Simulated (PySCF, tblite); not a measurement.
# C₅H₈BCl: geometry, infrared bands and NMR shifts

Wanted: the infrared bands and NMR shifts of C₅H₈BCl (`CB[C@H]1C/C1=C\Cl`), by calculation.

The runs use tblite 0.8.0 and PySCF 2.14.0, with density-fitted response routines of our own; the level of theory stands in each step. All values are computed, except where a source is named. Atoms count from 0, in the outputs and in this text.

## Step 1: Starting geometry

15 atoms, charge 0, multiplicity 1; geometry from: force field or distance geometry start.

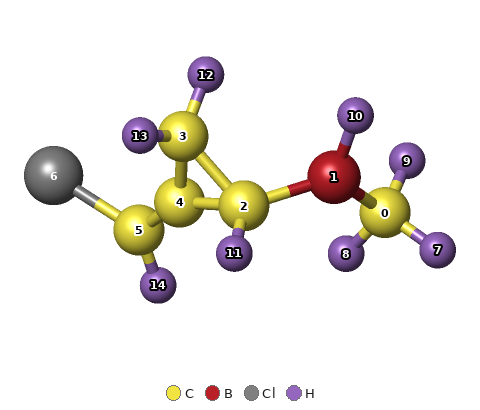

As it starts; carbon yellow, boron red, chlorine grey, hydrogen purple, atoms numbered.

## Step 2: Relaxing the molecule with GFN2-xTB

Job settings and geometry (Å):

```
{"job": {"kind": "relax", "xc": "GFN2-xTB", "basis": "xTB"}, "charge": 0, "multiplicity": 1}
C     -2.024700    -0.928100     0.366600
B     -1.368700     0.506900     0.242700
C     -0.068700     0.781600    -0.614800
C      1.064400     1.372300     0.192300
C      1.161900     0.005100    -0.389800
C      1.950600    -1.068600    -0.532900
Cl     3.559100    -1.099500     0.212200
H     -3.019800    -0.963300    -0.139800
H     -1.383100    -1.691500    -0.134600
H     -2.128900    -1.180400     1.445600
H     -1.665600     1.354100     1.025400
H     -0.186200     1.186400    -1.650800
H      0.914500     1.436200     1.313500
H      1.582700     2.209300    -0.260300
H      1.608100    -1.912500    -1.097200
```

Launch:

```
> OMP_NUM_THREADS=1 python probes_run.py task.json out
```

One launch serves the whole session: the jobs run in the order shown.

Standard output:

```text
step      E/eV     max force
  0    -557.27916    2.257
  1    -557.39187    2.324
  2    -557.47578    0.810
  3    -557.51173    0.380
  4    -557.52709    0.424
  5    -557.53886    0.310
  6    -557.54983    0.267
  7    -557.56172    0.271
  8    -557.57275    0.253
  9    -557.58103    0.207
 10    -557.58724    0.196
 11    -557.59294    0.197
 12    -557.59862    0.218
 13    -557.60295    0.180
 14    -557.60586    0.156
 15    -557.60879    0.151
 16    -557.61283    0.200
 17    -557.61735    0.198
 18    -557.62092    0.144
 19    -557.62310    0.121
 20    -557.62468    0.116
 21    -557.62657    0.147
 22    -557.62850    0.140
 23    -557.62988    0.096
 24    -557.63081    0.078
 25    -557.63164    0.071
 26    -557.63244    0.078
 27    -557.63313    0.063
 28    -557.63362    0.056
 29    -557.63400    0.057
 30    -557.63440    0.061
 31    -557.63478    0.052
 32    -557.63505    0.038
 33    -557.63521    0.029
 34    -557.63533    0.032
 35    -557.63548    0.038
 36    -557.63568    0.034
 37    -557.63591    0.035
 38    -557.63609    0.030
 39    -557.63619    0.022
 40    -557.63625    0.021
 41    -557.63631    0.019
 42    -557.63637    0.019
 43    -557.63642    0.023
 44    -557.63649    0.023
 45    -557.63656    0.025
 46    -557.63664    0.022
 47    -557.63671    0.022
 48    -557.63679    0.024
 49    -557.63689    0.031
 50    -557.63705    0.043
 51    -557.63724    0.041
 52    -557.63746    0.031
 53    -557.63769    0.036
 54    -557.63793    0.039
 55    -557.63817    0.041
 56    -557.63834    0.032
 57    -557.63846    0.033
 58    -557.63856    0.027
 59    -557.63866    0.026
 60    -557.63876    0.025
 61    -557.63886    0.026
 62    -557.63895    0.029
 63    -557.63905    0.029
 64    -557.63919    0.030
 65    -557.63936    0.033
 66    -557.63954    0.033
 67    -557.63971    0.032
 68    -557.63986    0.033
 69    -557.64000    0.033
 70    -557.64012    0.033
 71    -557.64025    0.031
 72    -557.64041    0.035
 73    -557.64062    0.040
 74    -557.64089    0.050
 75    -557.64123    0.058
 76    -557.64162    0.056
 77    -557.64208    0.057
 78    -557.64262    0.066
 79    -557.64329    0.077
 80    -557.64406    0.112
 81    -557.64573    0.128
 82    -557.65078    0.171
 83    -557.65731    0.389
 84    -557.66843    0.368
 85    -557.67451    0.290
 86    -557.68614    0.379
 87    -557.69448    0.386
 88    -557.69148    0.594
 89    -557.70215    0.326
 90    -557.69396    0.410
 91    -557.70938    0.142
 92    -557.71078    0.263
 93    -557.71520    0.141
 94    -557.71986    0.155
 95    -557.72737    0.185
 96    -557.73038    0.197
 97    -557.73317    0.222
 98    -557.73642    0.138
 99    -557.74000    0.417
100    -557.74798    0.187
101    -557.75295    0.279
102    -557.75780    0.225
103    -557.76052    0.130
104    -557.76279    0.119
105    -557.76467    0.165
106    -557.76590    0.151
107    -557.76681    0.286
108    -557.76917    0.144
109    -557.77166    0.122
110    -557.77311    0.107
111    -557.77466    0.135
112    -557.77603    0.108
113    -557.77717    0.077
114    -557.77775    0.040
115    -557.77798    0.028
116    -557.77809    0.026
117    -557.77821    0.020
118    -557.77835    0.026
119    -557.77845    0.022
120    -557.77851    0.016
121    -557.77855    0.015
122    -557.77859    0.015
123    -557.77865    0.021
124    -557.77873    0.026
125    -557.77881    0.029
126    -557.77894    0.032
127    -557.77914    0.037
128    -557.77948    0.045
129    -557.78001    0.061
130    -557.78078    0.075
131    -557.78184    0.076
132    -557.78306    0.086
133    -557.78408    0.070
134    -557.77747    0.413
135    -557.78472    0.058
136    -557.78497    0.053
137    -557.78563    0.091
138    -557.78593    0.077
139    -557.78664    0.038
140    -557.78682    0.036
141    -557.78706    0.037
142    -557.78746    0.039
143    -557.78776    0.035
144    -557.78784    0.099
145    -557.78816    0.021
146    -557.78825    0.017
147    -557.78835    0.021
148    -557.78841    0.025
149    -557.78851    0.027
150    -557.78859    0.025
151    -557.78870    0.027
152    -557.78880    0.030
153    -557.78889    0.023
154    -557.78893    0.026
155    -557.78895    0.018
156    -557.78898    0.010
157    -557.78899    0.009
```

The steps of the relaxation: (not every step is listed) (the energy doesn't fall at every step)

| step | energy from step 0 (eV) | largest force (eV/Å) |
| --- | --- | --- |
| 0 | 0.0000 | 2.2570 |
| 1 | -0.1127 | 2.3240 |
| 2 | -0.1966 | 0.8097 |
| 3 | -0.2326 | 0.3805 |
| 4 | -0.2479 | 0.4240 |
| 5 | -0.2597 | 0.3096 |
| 6 | -0.2707 | 0.2666 |
| 7 | -0.2826 | 0.2710 |
| 8 | -0.2936 | 0.2526 |
| 22 | -0.3493 | 0.1401 |
| 36 | -0.3565 | 0.0337 |
| 50 | -0.3579 | 0.0433 |
| 64 | -0.3600 | 0.0296 |
| 78 | -0.3635 | 0.0661 |
| 92 | -0.4316 | 0.2632 |
| 106 | -0.4867 | 0.1506 |
| 120 | -0.4993 | 0.0156 |
| 134 | -0.4983 | 0.4134 |
| 148 | -0.5092 | 0.0253 |
| 152 | -0.5096 | 0.0299 |
| 153 | -0.5097 | 0.0234 |
| 154 | -0.5098 | 0.0263 |
| 155 | -0.5098 | 0.0177 |
| 156 | -0.5098 | 0.0105 |
| 157 | -0.5098 | 0.0094 |

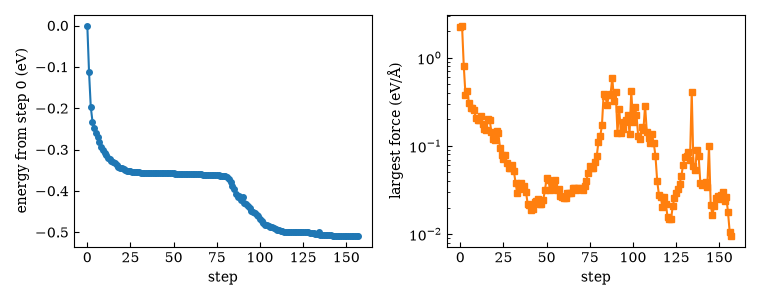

Energy and largest force along the relaxation.

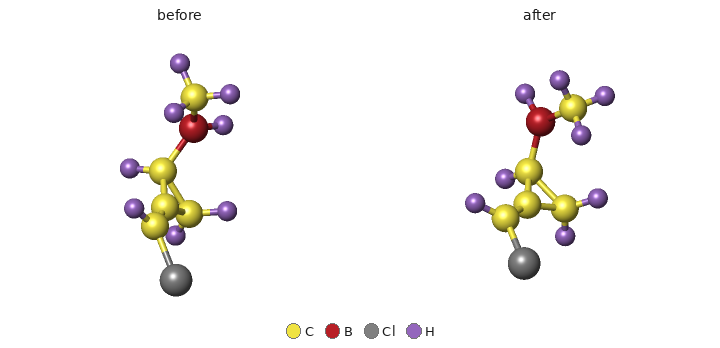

The geometry before (left) and after (right).

Distances of close pairs at the start and the end, largest changes first:

| bond | before (Å) | after (Å) | change (Å) |
| --- | --- | --- | --- |
| C3–H12 | 1.133 | 1.080 | -0.052 |
| C3–C4 | 1.489 | 1.449 | -0.040 |
| C4–C5 | 1.340 | 1.305 | -0.035 |
| C5–Cl6 | 1.773 | 1.739 | -0.034 |
| C2–H11 | 1.118 | 1.086 | -0.032 |
| B1–C2 | 1.581 | 1.551 | -0.031 |
| C0–H8 | 1.116 | 1.087 | -0.029 |
| C2–C3 | 1.511 | 1.540 | +0.029 |

The next job starts from the end point, and lists it.

## Step 3: Vibrational analysis with GFN2-xTB

Job settings and geometry (Å):

```
{"job": {"kind": "ir", "xc": "GFN2-xTB", "basis": "xTB"}, "charge": 0, "multiplicity": 1}
C     -1.711157    -0.708443     0.785366
B     -1.465715     0.415218    -0.284572
C     -0.040208     0.947112    -0.584114
C      0.996412     1.072789     0.548103
C      1.131068     0.045709    -0.465442
C      1.766177    -0.976924    -0.969374
Cl     3.224742    -1.599400    -0.254836
H     -2.389937    -1.472719     0.409821
H     -0.810242    -1.205737     1.136211
H     -2.210838    -0.281052     1.656256
H     -2.378936     0.880085    -0.855550
H      0.066395     1.699764    -1.360170
H      0.692711     0.783833     1.543958
H      1.666557     1.920679     0.524838
H      1.458557    -1.512923    -1.852404
```

Standard output:

```text
mode    cm-1     km/mol
  1      62.2      0.94
  2      81.9      2.28
  3      97.7      0.31
  4     147.2      0.93
  5     198.4      0.14
  6     225.9      0.29
  7     350.8      0.18
  8     405.2      0.50
  9     499.3      0.31
 10     619.2      5.23
 11     723.5     12.75
 12     749.9     13.10
 13     775.2      2.53
 14     816.5     42.34
 15     843.6     80.57
 16     887.9     15.12
 17     917.7     29.66
 18     974.2      8.61
 19    1020.6     48.78
 20    1027.0     14.86
 21    1045.1     31.61
 22    1086.7      7.52
 23    1145.0      1.27
 24    1205.5    111.72
 25    1217.2    113.49
 26    1284.9    121.56
 27    1384.5     37.38
 28    1426.0      4.58
 29    1480.6      1.53
 30    1498.0      1.00
 31    1864.4      4.92
 32    2621.5    173.91
 33    2989.5     19.95
 34    3010.2     43.28
 35    3021.0     24.15
 36    3039.3     32.36
 37    3068.8     15.82
 38    3077.0      5.64
 39    3077.4     15.96
```

Which atoms move in the most intense modes:

| cm⁻¹ | km/mol | atoms |
| --- | --- | --- |
| 816 | 42.3 | B1 16 %, C5 14 %, H9 11 %, H7 11 % |
| 844 | 80.6 | C2 12 %, H9 12 %, H10 12 %, C5 12 % |
| 1021 | 48.8 | C4 28 %, C3 27 %, H12 14 %, C2 12 % |
| 1206 | 111.7 | H14 33 %, B1 30 %, H10 11 % |
| 1217 | 113.5 | H11 30 %, H14 24 %, B1 20 % |
| 1285 | 121.6 | C2 41 %, H11 31 % |
| 2622 | 173.9 | H10 92 % |
| 3010 | 43.3 | H11 92 % |

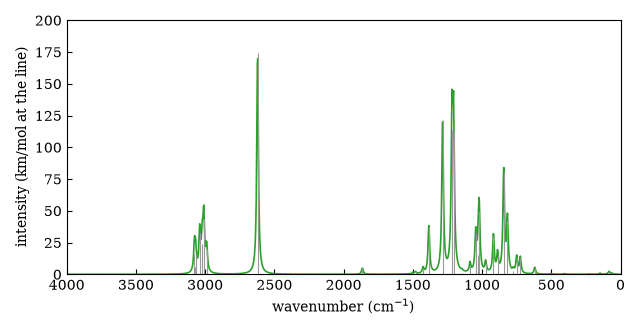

The infrared spectrum from these modes, unscaled. Lines are broadened to a width of 14 cm⁻¹ (Lorentzian).

## Step 4: Nuclear shieldings: PBE0/pcSseg-1

Same as in step 3 but for these lines:

```diff
@@ -1,2 +1,2 @@
-{"job": {"kind": "ir", "xc": "GFN2-xTB", "basis": "xTB"}, "charge": 0, "multiplicity": 1}
+{"job": {"kind": "nmr", "xc": "PBE0", "basis": "pcSseg-1"}, "charge": 0, "multiplicity": 1}
 C     -1.711157    -0.708443     0.785366
```

With the program's defaults for keys left out, this is: GIAO PBE0/pcSseg-1 NMR shielding, non-relativistic, gas phase.

Standard output:

```text
coarse grid: 13104 points
cycle   1  E = -679.7727424913  dE =  9.076e-01  |g| = 3.937e-01  |ddm| = 3.511e+00
cycle   2  E = -679.7655388102  dE =  7.204e-03  |g| = 4.387e-01  |ddm| = 7.718e-01
cycle   3  E = -679.8129981525  dE = -4.746e-02  |g| = 9.878e-02  |ddm| = 4.605e-01
cycle   4  E = -679.8151626273  dE = -2.164e-03  |g| = 3.587e-02  |ddm| = 1.156e-01
cycle   5  E = -679.8154715603  dE = -3.089e-04  |g| = 6.786e-03  |ddm| = 3.373e-02
cycle   6  E = -679.8154823797  dE = -1.082e-05  |g| = 1.829e-03  |ddm| = 9.667e-03
cycle   7  E = -679.8154830523  dE = -6.727e-07  |g| = 6.923e-04  |ddm| = 2.829e-03
final grid: 121976 points
cycle   8  E = -679.8545846150  dE = -3.887e-05  |g| = 8.269e-03  |ddm| = 3.550e-02
cycle   9  E = -679.8545778862  dE =  6.729e-06  |g| = 9.577e-03  |ddm| = 1.684e-02
cycle  10  E = -679.8546015969  dE = -2.371e-05  |g| = 1.459e-03  |ddm| = 1.031e-02
cycle  11  E = -679.8546020558  dE = -4.590e-07  |g| = 4.350e-04  |ddm| = 1.724e-03
cycle  12  E = -679.8546020997  dE = -4.387e-08  |g| = 9.631e-05  |ddm| = 4.135e-04
cycle  13  E = -679.8546021017  dE = -1.979e-09  |g| = 3.508e-05  |ddm| = 1.461e-04
cycle  14  E = -679.8546021020  dE = -3.015e-10  |g| = 6.150e-06  |ddm| = 4.049e-05
converged SCF energy = -679.8546021020

GIAO shielding tensors (ppm)
atom      isotropic    diamagn.    paramagn.     s11        s22        s33       span
  0 C      177.523     252.809     -75.285    149.273    183.752    199.545     50.272
  1 B       15.426     189.651    -174.225    -51.738    -25.611    123.626    175.364
  2 C      162.312     251.917     -89.605    113.032    168.400    205.503     92.471
  3 C      170.672     251.996     -81.324    148.436    165.104    198.477     50.041
  4 C       48.222     261.539    -213.318    -34.817      8.047    171.436    206.253
  5 C       66.721     251.290    -184.570    -15.745     97.452    118.454    134.199
  6 Cl     738.539    1145.738    -407.199    530.844    697.549    987.224    456.380
  7 H       30.817      29.312       1.505     26.788     28.395     37.269     10.480
  8 H       30.977      32.943      -1.965     26.138     32.000     34.794      8.656
  9 H       31.376      29.076       2.300     26.630     29.331     38.167     11.537
 10 H       23.883      29.617      -5.734     19.437     25.919     26.294      6.857
 11 H       29.466      30.899      -1.433     24.010     26.458     37.929     13.919
 12 H       30.057      31.357      -1.300     25.150     27.822     37.198     12.048
 13 H       29.812      29.519       0.293     25.208     25.724     38.503     13.295
 14 H       25.343      30.096      -4.753     19.917     27.763     28.349      8.433
```

Run time: 68 s. Hardware: 1 thread of Intel Xeon at 2.50GHz, shared host; peak memory 0.74 GiB.

Shifts follow as δ = σ(reference) − σ, with reference shieldings (ppm) from runs at the same level and on the same kind of geometry: 1H TMS 31.72, 13C TMS 186.9, 11B BF3·OEt2 100.1, 35Cl HCl 950. The references are single molecules in the gas phase. Atoms listed in one row are averaged.

| atoms | environment | σ (ppm) | δ (ppm) | δ scaled to CDCl3 |
| --- | --- | --- | --- | --- |
| C4 | fully substituted alkene carbon | 48.2 | 138.7 | 133.5 |
| C5 | alkene CH | 66.7 | 120.2 | 115.4 |
| C2 | three-membered-ring carbon | 162.3 | 24.6 | 22.1 |
| C3 | three-membered-ring carbon | 170.7 | 16.3 | 13.9 |
| C0 | methyl carbon bonded to B | 177.5 | 9.4 | 7.3 |
| H10 | hydrogen on a boron bonded to 2 C | 23.88 | 7.83 | – |
| H14 | hydrogen on an alkene CH | 25.34 | 6.37 | 6.11 |
| H11 | hydrogen on a three-membered-ring carbon | 29.47 | 2.25 | 2.23 |
| H13 | hydrogen on a three-membered-ring carbon | 29.81 | 1.91 | 1.90 |
| H12 | hydrogen on a three-membered-ring carbon | 30.06 | 1.66 | 1.67 |
| H7, H8, H9 | hydrogen on a methyl carbon bonded to B | 31.06 | 0.66 | 0.73 |
| B1 | boron bonded to 2 C, H | 15.4 | 84.6 | – |
| Cl6 | chlorine bonded to C | 739 | 211 | – |

The scaled column applies a straight-line fit of computed shieldings to shifts measured in CDCl3, with any fitted terms for Cl, Br or S neighbours (root-mean-square error 0.16 ppm for H, 1.9 ppm for C).

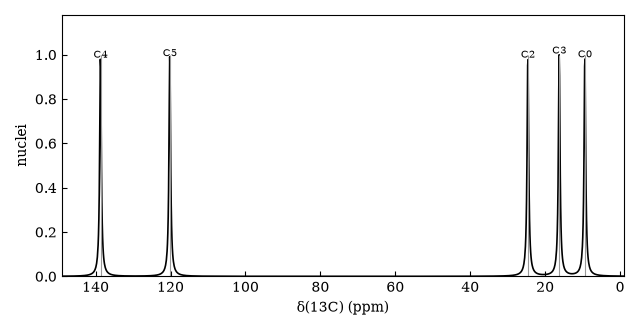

13C lines at the computed shifts, without couplings. Lines are broadened to a width of 0.52 ppm (Lorentzian).

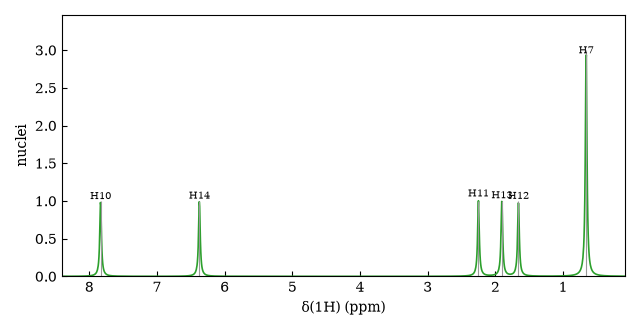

1H lines at the computed shifts, without couplings. Lines are broadened to a width of 0.03 ppm (Lorentzian).

The run also stored atomic charges by several schemes (e):

| atoms | Mulliken | IAO | Hirshfeld | ESP fit |
| --- | --- | --- | --- | --- |
| C0 | -0.53 | -0.58 | -0.20 | -0.59 |
| B1 | 0.37 | 0.19 | 0.18 | 0.57 |
| C2 | -0.42 | -0.27 | -0.11 | -0.40 |
| C3 | -0.13 | -0.26 | -0.07 | -0.29 |
| C4 | -0.05 | 0.01 | -0.01 | 0.23 |
| C5 | -0.15 | -0.19 | -0.04 | -0.35 |
| Cl6 | -0.10 | -0.04 | -0.06 | -0.07 |

Mulliken charges:

C0 -0.53; B1 0.37; C2 -0.42; C3 -0.13; C4 -0.05; C5 -0.15; Cl6 -0.10; H7 0.14; H8 0.13; H9 0.14; H10 0.02; H11 0.15; H12 0.15; H13 0.16; H14 0.14

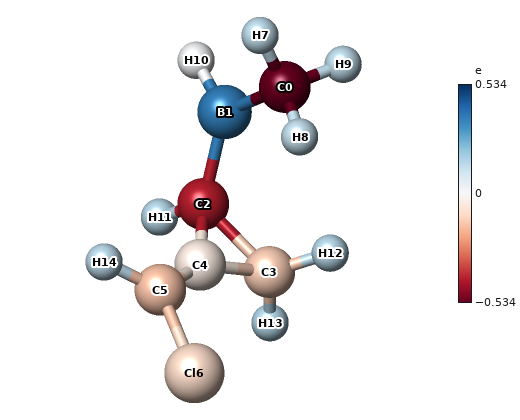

Mulliken charges, as colours on the atoms.

Mayer bond orders: C0–B1 1.05, B1–C2 0.97, C2–C3 0.94, C3–C4 0.97, C4–C5 1.84, C5–Cl6 1.06, C4–C2 0.87.

Ring of atoms C2, C3, C4: NICS(0) -32.9, NICS(1) -7.0, NICS(1)zz -21.3 ppm (means of both faces).

In rings of three or four atoms NICS is ruled by the nearby σ bonds, so it says little on aromaticity.

## Step 5: Results

```
                                                              quantity                                   value
                             strongest single infrared mode (GFN2-xTB)                   2622 cm⁻¹, 174 km/mol
                                          zero-point energy (GFN2-xTB)                           71.4 kcal/mol
                                13C shifts against TMS (PBE0/pcSseg-1)       138.7, 120.2, 24.6, 16.3, 9.4 ppm
1H shifts against TMS (PBE0/pcSseg-1, means over atoms taken as alike)  7.83, 6.37, 2.25, 1.91, 1.66, 0.66 ppm
                           11B shifts against BF3·OEt2 (PBE0/pcSseg-1)                                84.6 ppm
                               35Cl shifts against HCl (PBE0/pcSseg-1)                                 211 ppm
```

In words: The optimisation took 157 steps and gained 0.510 eV; among the close pairs (by a distance rule), C3–H12 changed most, from 1.133 to 1.080 Å. All 39 modes are real, so the xTB geometry is a minimum. The strongest single mode, at 2622 cm⁻¹, moves mainly H10. Unscaled tight-binding wavenumbers are off by several per cent, some by more. Its intensities can rank the bands wrongly. At PBE0/pcSseg-1: Shielding is most anisotropic at Cl6 (span 456 ppm, paramagnetic term -407 ppm).
